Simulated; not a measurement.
**CH3F (triplet): trial inputs and their diagnosis**

3 inputs are run for CH3F (triplet) as typed; the log has to tell whether the result can be used and what must change.

Program: an electronic-structure code, Gaussian basis. Level of theory: the settings change from run to run. These are calculated values, not measurements.

15 further runs of the same task are left out: 3 for a known fault of the program, 4 that didn't finish, 8 set aside as unsound or not needed.

## 1. The geometry

The geometry is a PBE0/def2-TZVP stationary point (not a proven minimum) of the parent state, kept for this charge and spin.

5 atoms, charge 0, spin multiplicity 3.

Atoms are counted from 1 here; the program's logs count them from 0.

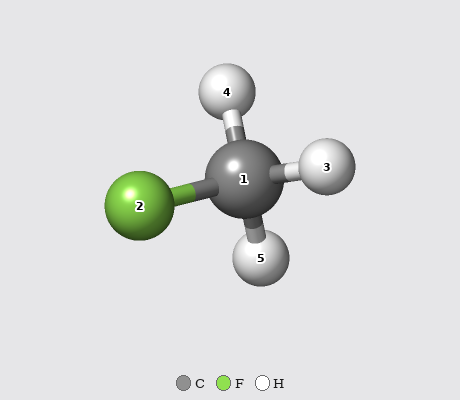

The geometry (carbon grey, fluorine green, hydrogen white); atoms are numbered from 1 in the order of the file.

Geometry (Å):

```xyz
5
charge 0, multiplicity 3
C    -0.73657   -0.00762    0.00359
F     0.63973    0.00662   -0.00312
H    -1.10434    1.02095    0.00713
H    -1.08396   -0.52896    0.89844
H    -1.09271   -0.52593   -0.88957
```

## 2. Try 1

in.yaml reads:

```yaml
crystal:
  periodic: [false, false, false]
  atoms:
    - {symbol: C, position_ang: [-0.736572, -0.007618, 0.003592]}
    - {symbol: F, position_ang: [0.639728, 0.006617, -0.003120]}
    - {symbol: H, position_ang: [-1.104340, 1.020951, 0.007133]}
    - {symbol: H, position_ang: [-1.083963, -0.528956, 0.898437]}
    - {symbol: H, position_ang: [-1.092714, -0.525930, -0.889569]}
basis:
  gaussian: {orbitals: 6-31G}
magnetization: {spin_polarized: false, initial_magnetization: 2}
correlation: {method: ccsdt_q, electrons: all, diis_vectors: 2}
scf: {max_iter: 3}
output: {forces: true}
```

On the command line:

```
dft run in.yaml --threads 1 --pin off --events-out ev --progress --plain --max-ram 2393MiB
```

The program printed:

```text
Error: invalid value for `basis.gaussian`: such a run doesn't read scf.max_iter; remove what it names
```

It took 0.03 s on 1 thread of Arm Neoverse V2, shared host.

Diagnosis: The run was refused. The input holds a key that the program doesn't read here. Cure: remove it or spell it as the reference does.

## 3. Try 2

in.yaml reads:

```yaml
crystal:
  periodic: [false, false, false]
  atoms:
    - {symbol: C, position_ang: [-0.736572, -0.007618, 0.003592]}
    - {symbol: F, position_ang: [0.639728, 0.006617, -0.003120]}
    - {symbol: H, position_ang: [-1.104340, 1.020951, 0.007133]}
    - {symbol: H, position_ang: [-1.083963, -0.528956, 0.898437]}
    - {symbol: H, position_ang: [-1.092714, -0.525930, -0.889569]}
basis:
  gaussian: {orbitals: cc-pVDZ}
magnetization: {spin_polarized: false, initial_magnetization: 2}
correlation: {method: sc_nevpt2, electrons: all, active_space: {window: {electrons: 4, orbitals: 4}, places: [1, 2]}}
scf: {lower_state_search: off}
```

Same command.

The program printed:

```text
Error: invalid value for `correlation.active_space`: name one of window, places and ras
```

Wall time 0.03 s (1 thread of Arm Neoverse V2, shared host).

Diagnosis: The run was refused. The active space is defined twice. To mend it, keep one definition.

## 4. Try 3

in.yaml reads:

```yaml
crystal:
  periodic: [false, false, false]
  atoms:
    - {symbol: C, position_ang: [-0.736572, -0.007618, 0.003592]}
    - {symbol: F, position_ang: [0.639728, 0.006617, -0.003120]}
    - {symbol: H, position_ang: [-1.104340, 1.020951, 0.007133]}
    - {symbol: H, position_ang: [-1.083963, -0.528956, 0.898437]}
    - {symbol: H, position_ang: [-1.092714, -0.525930, -0.889569]}
basis:
  gaussian: {orbitals: "6-31G*"}
correlation: {method: sc_nevpt2, electrons: valence, active_space: {window: {electrons: 4, orbitals: 4}}}
accuracy: high
magnetization: {spin_polarized: true, initial_magnetization: 2}
```

Same command.

The program printed:

```text
Error: invalid value for `correlation.active_space`: it starts from restricted Hartree–Fock orbitals; set hamiltonian.xc: hf without magnetization.spin_polarized
```

Wall time 0.03 s (1 thread of Arm Neoverse V2, shared host).

Diagnosis: The run was refused. An active space is asked on unrestricted orbitals. To mend it, drop spin_polarized: true.

## 5. How the runs ended

| try | level | ended | cause | time |
| --- | --- | --- | --- | --- |
| 1 | CCSDT(Q) on ROHF/6-31G | refused | the input holds a key that the program doesn't read here | 0.03 s |
| 2 | NEVPT2(4,4)/cc-pVDZ | refused | the active space is defined twice | 0.03 s |
| 3 | NEVPT2(4,4)/6-31G* | refused | an active space is asked on unrestricted orbitals | 0.03 s |

3 refused.
